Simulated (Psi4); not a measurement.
# quartet CH2NOSn: levels of theory compared

Aim: a comparison of 3 runs (UBHLYP/def2-SVP, UCAM-B3LYP/def2-SVP, UM06-2X/def2-SVP) of quartet CH2NOSn. 

The results are computed with Psi4 1.11.

### 1 Starting point

The species is CH2NOSn (6 atoms), meant as a quartet with charge 0. SMILES of the parent species: `O=C=[N][SnH2]`. The coordinates come from a PBE0-D4/def2-TZVP relaxation. That shape belongs to the parent species and isn't relaxed for this state.

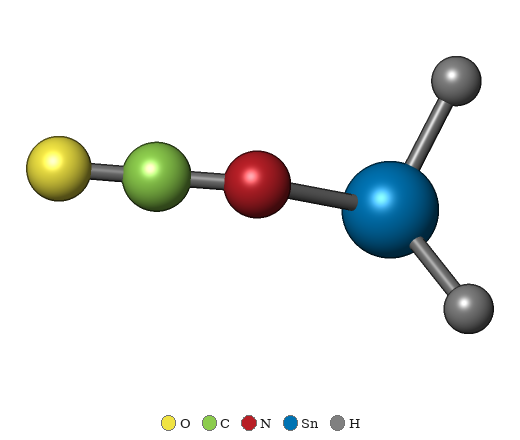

Viewed from a chosen angle; oxygen yellow, carbon green, nitrogen red, tin blue, hydrogen grey.

### 2 A single-point energy at UBHLYP/def2-SVP (core potential) (run 1)

Input file ch2nosn.xyz:

```xyz
6
CH2NOSn
O      1.570300    -2.129800     1.227400
C      1.069400    -1.201300     0.724700
N      0.608600    -0.217300     0.215700
Sn    -1.068500     0.526400    -0.649600
H     -0.474600     1.299100    -2.067100
H     -1.663100     1.659000     0.502600
```

Input file calc.py:

```python
import psi4

psi4.set_memory('2200 MB')
psi4.set_num_threads(1)
psi4.set_output_file('output.dat', False)

with open('ch2nosn.xyz') as f:
    atoms = ''.join(f.readlines()[2:])
geom = psi4.geometry('0 4\n' + atoms + 'symmetry c1\nno_reorient\nno_com')

psi4.set_options({
    'reference': 'uks',
    'puream': True,
    'e_convergence': 1e-09,
    'd_convergence': 1e-08,
    'scf_type': 'pk',
    'dft_radial_points': 99,
    'dft_spherical_points': 590,
    'maxiter': 100,
})

E, wfn = psi4.energy('bhhlyp/def2-SVP', return_wfn=True)
psi4.oeprop(wfn, 'MULLIKEN_CHARGES', 'DIPOLE', 'LOWDIN_CHARGES', title='BHHLYP')
print(f'total energy {E:.8f} hartree = {E * 27.211386:.5f} eV')
```

The run is started by

```bash
$ python calc.py
```

output.dat:

```text
[...]
    !!!  WARNING: ECP capability is in beta. Please check occupations closely.  !!!
[...]
  Running in c1 symmetry.
[...]
  Nuclear repulsion =  157.383906890994979
[...]
  Multiplicity = 4
[...]
  Nalpha       = 24
  Nbeta        = 21
[...]
    Number of basis functions: 78
[...]
   @UKS iter   1:  -382.70774932322360   -1.33317e+00   9.37198e-03 DIIS/ADIIS
[...]
   @UKS iter  29:  -383.02572747877178   -4.14957e-12   8.66487e-09 DIIS
[...]
   @S^2 Observed:                3.785592026E+00
[...]
    Orbital Energies [Eh]
    ---------------------
    Alpha Occupied:
       1A    -19.824308     2A    -14.918959     3A    -10.776416
       4A     -5.393884     5A     -3.678636     6A     -3.677143
       7A     -3.673862     8A     -1.317679     9A     -1.166345
      10A     -1.142382    11A     -1.140777    12A     -1.137933
      13A     -1.136872    14A     -1.121762    15A     -0.701715
      16A     -0.662520    17A     -0.632732    18A     -0.615262
      19A     -0.517573    20A     -0.490127    21A     -0.457833
      22A     -0.391989    23A     -0.268773    24A     -0.103373
    Alpha Virtual:
      25A      0.031520    26A      0.043595    27A      0.071120
[...]
  @UKS Final Energy:  -383.02572747877178
   => Energetics <=
    Nuclear Repulsion Energy =            157.3839068909949788
    One-Electron Energy =                -917.5555149001297650
    Two-Electron Energy =                 397.7468902768072212
    DFT Exchange-Correlation Energy =     -20.6010097464441380
    Empirical Dispersion Energy =           0.0000000000000000
    VV10 Nonlocal Energy =                  0.0000000000000000
    Total Energy =                       -383.0257274787717847
[...]
 Multipole Moments:
 ------------------------------------------------------------------------------------
     Multipole            Electronic (a.u.)      Nuclear  (a.u.)        Total (a.u.)
 ------------------------------------------------------------------------------------
 L = 1.  Multiply by 2.5417464519 to convert [e a0] to [Debye]
 Dipole X            :          5.1825575           -4.5461141            0.6364434
 Dipole Y            :         20.6845806          -21.2186008           -0.5340203
 Dipole Z            :          0.7371388           -0.3371271            0.4000117
 Magnitude           :                                                    0.9220885
[...]
  Mulliken Charges: (a.u.)
   Center  Symbol    Alpha    Beta     Spin     Total
       1     O     4.25276  3.80000  0.45276 -0.05276
       2     C     2.91826  2.88654  0.03172  0.19520
       3     N     3.87708  3.21063  0.66646 -0.08771
       4    SN    11.74875 10.21918  1.52957  0.03207
       5     H     0.59830  0.44916  0.14914 -0.04746
       6     H     0.60484  0.43450  0.17035 -0.03934
   Total alpha = 24.00000, Total beta = 21.00000, Total charge = -0.00000
  Lowdin Charges: (a.u.)
   Center  Symbol    Alpha    Beta     Spin     Total
[...]
```

Standard output:

```text
total energy -383.02572748 hartree = -10422.66092 eV
```

Wall time 26 s (1 thread of Intel Xeon Platinum 8488C (Sapphire Rapids), shared host); peak memory 0.88 GiB.

### 3 A single-point energy at UCAM-B3LYP/def2-SVP (core potential) (run 2)

ch2nosn.xyz is that of step 2.

Input file run_ase.py:

```python
import numpy as np
from ase.calculators.psi4 import Psi4
from ase.io import read

a = read('ch2nosn.xyz')
calc = Psi4(atoms=a, method='cam-b3lyp', basis='def2-SVP', memory='2200MB', num_threads=1, charge=0, multiplicity=4, label='psi4-calc', reference='uks')
calc.psi4.set_options({'puream': True, 'e_convergence': 1e-09, 'd_convergence': 1e-08, 'scf_type': 'pk', 'dft_radial_points': 99, 'dft_spherical_points': 590, 'maxiter': 100})
a.calc = calc

print(f'energy: {a.get_potential_energy():.6f} eV')
```

The run is started by

```bash
$ python run_ase.py
```

psi4-calc.dat:

```text
[...]
    !!!  WARNING: ECP capability is in beta. Please check occupations closely.  !!!
[...]
  Running in c1 symmetry.
[...]
  Nuclear repulsion =  157.383906890994950
[...]
  Multiplicity = 4
[...]
  Nalpha       = 24
  Nbeta        = 21
[...]
    Number of basis functions: 78
[...]
   @UKS iter   1:  -382.73775471280385   -1.30658e+00   1.01439e-02 DIIS/ADIIS
[...]
   @UKS iter  28:  -383.10519307894145   -1.33014e-11   6.77489e-09 DIIS
[...]
   @S^2 Observed:                3.770343397E+00
[...]
    Orbital Energies [Eh]
    ---------------------
    Alpha Occupied:
       1A    -19.335969     2A    -14.499210     3A    -10.436809
       4A     -5.173923     5A     -3.517964     6A     -3.515646
       7A     -3.514466     8A     -1.246701     9A     -1.114522
      10A     -1.098893    11A     -1.095818    12A     -1.094143
      13A     -1.092580    14A     -1.070137    15A     -0.682520
      16A     -0.637328    17A     -0.615529    18A     -0.598214
      19A     -0.518723    20A     -0.473473    21A     -0.446767
      22A     -0.404792    23A     -0.281572    24A     -0.116450
    Alpha Virtual:
      25A      0.040523    26A      0.048601    27A      0.071412
[...]
  @UKS Final Energy:  -383.10519307894145
   => Energetics <=
    Nuclear Repulsion Energy =            157.3839068909949503
    One-Electron Energy =                -917.6079585745231952
    Two-Electron Energy =                 405.9281509575148448
    DFT Exchange-Correlation Energy =     -28.8092923529280007
    Empirical Dispersion Energy =           0.0000000000000000
    VV10 Nonlocal Energy =                  0.0000000000000000
    Total Energy =                       -383.1051930789414541
[...]
 Multipole Moments:
 ------------------------------------------------------------------------------------
     Multipole            Electronic (a.u.)      Nuclear  (a.u.)        Total (a.u.)
 ------------------------------------------------------------------------------------
 L = 1.  Multiply by 2.5417464519 to convert [e a0] to [Debye]
 Dipole X            :        -38.3120010           38.9273594            0.6153584
 Dipole Y            :         28.3650813          -28.7790784           -0.4139971
 Dipole Z            :        -24.2527691           24.6250062            0.3722371
 Magnitude           :                                                    0.8298313
[...]
```

Standard output:

```text
energy: -10424.823297 eV
```

Wall time 34 s (1 thread of Intel Xeon Platinum 8488C (Sapphire Rapids), shared host); peak memory 0.93 GiB.

### 4 Energy and forces at UM06-2X/def2-SVP (core potential) (run 3)

Input file job.inp:

```
memory 2.2 GB

molecule geom {
  0 4
  O      1.570300    -2.129800     1.227400
  C      1.069400    -1.201300     0.724700
  N      0.608600    -0.217300     0.215700
  Sn    -1.068500     0.526400    -0.649600
  H     -0.474600     1.299100    -2.067100
  H     -1.663100     1.659000     0.502600
  symmetry c1
  no_reorient
  no_com
}

set {
  reference uks
  puream true
  e_convergence 1e-09
  d_convergence 1e-08
  scf_type pk
  dft_radial_points 99
  dft_spherical_points 590
  maxiter 100
}

e_tot, wfn = gradient("m06-2x/def2-SVP", return_wfn=True)
oeprop(wfn, "LOWDIN_CHARGES", "DIPOLE", "MAYER_INDICES", title="M06-2X")
```

The run is started by

```bash
$ psi4 -i job.inp -o job.out -n 1
```

job.out:

```text
[...]
    !!!  WARNING: ECP capability is in beta. Please check occupations closely.  !!!
[...]
  Running in c1 symmetry.
[...]
  Nuclear repulsion =  157.383906890994979
[...]
  Multiplicity = 4
[...]
  Nalpha       = 24
  Nbeta        = 21
[...]
    Number of basis functions: 78
[...]
   @UKS iter   1:  -382.70383683132474   -1.22294e+00   9.58566e-03 ADIIS/DIIS
[...]
   @UKS iter  28:  -383.05422507365159   -1.37561e-11   6.46770e-09 DIIS
[...]
   @S^2 Observed:                3.768216090E+00
[...]
    Orbital Energies [Eh]
    ---------------------
    Alpha Occupied:
       1A    -19.755503     2A    -14.851498     3A    -10.733361
       4A     -5.333104     5A     -3.648463     6A     -3.646361
       7A     -3.645403     8A     -1.283642     9A     -1.170233
      10A     -1.161642    11A     -1.159319    12A     -1.156907
      13A     -1.155795    14A     -1.094735    15A     -0.689327
      16A     -0.648799    17A     -0.618722    18A     -0.604917
      19A     -0.520676    20A     -0.464203    21A     -0.446850
      22A     -0.406814    23A     -0.282236    24A     -0.110917
    Alpha Virtual:
      25A      0.036295    26A      0.046511    27A      0.064823
[...]
  @UKS Final Energy:  -383.05422507365159
   => Energetics <=
    Nuclear Repulsion Energy =            157.3839068909949788
    One-Electron Energy =                -917.2794864429749850
    Two-Electron Energy =                 395.9516724705880506
    DFT Exchange-Correlation Energy =     -19.1103179922595885
    Empirical Dispersion Energy =           0.0000000000000000
    VV10 Nonlocal Energy =                  0.0000000000000000
    Total Energy =                       -383.0542250736515939
[...]
  -Total Gradient:
     Atom            X                  Y                   Z
    ------   -----------------  -----------------  -----------------
       1        0.010198985398     0.014060962294    -0.002580671041
       2       -0.044996536239     0.026170819718    -0.022030416161
       3       -0.046670488392    -0.014360268430    -0.014723584794
       4        0.098380664852    -0.015785812863     0.045566914633
       5       -0.011818643468    -0.003777017357     0.002258607809
       6       -0.005059359224    -0.006322413867    -0.008512627097
[...]
 Multipole Moments:
 ------------------------------------------------------------------------------------
     Multipole            Electronic (a.u.)      Nuclear  (a.u.)        Total (a.u.)
 ------------------------------------------------------------------------------------
 L = 1.  Multiply by 2.5417464519 to convert [e a0] to [Debye]
 Dipole X            :          5.1090451           -4.5461141            0.5629309
 Dipole Y            :         20.9129901          -21.2186008           -0.3056107
 Dipole Z            :          0.6626166           -0.3371271            0.3254894
 Magnitude           :                                                    0.7184932
[...]
```

Run time: 60 s. Hardware: 1 thread of Intel Xeon Platinum 8488C (Sapphire Rapids), shared host; peak memory 1 GiB.

### 5 The series

| run | level | task | energy (Eh) | dipole moment (D) | HOMO energy (eV) | ⟨S²⟩ | wall time |
| --- | --- | --- | --- | --- | --- | --- | --- |
| 1 | UBHLYP/def2-SVP (core potential) | energy | -383.025727 | 2.34 | -2.81 | 3.786 | 26 s |
| 2 | UCAM-B3LYP/def2-SVP (core potential) | energy | -383.105193 | 2.11 | -3.17 | 3.770 | 34 s |
| 3 | UM06-2X/def2-SVP (core potential) | gradient | -383.054225 | 1.83 | -3.02 | 3.768 | 60 s |

### 6 Summary of results

| quantity | value |
| --- | --- |
| run 3: total energy | -383.05423 Eh |
| run 3: dipole moment | 1.83 D |
| run 3: HOMO energy (highest over α and β) | -3.02 eV |
| run 3: ⟨S²⟩ | 3.768 |
| run 3: largest force on an atom | 5.634 eV/Å |

**Reading.** The dipole moment (its size) runs from 1.83 D (UM06-2X/def2-SVP) to 2.34 D (UBHLYP/def2-SVP). Totals of different functionals can't be ranked against each other. All runs together took 2 min, the longest 60 s.
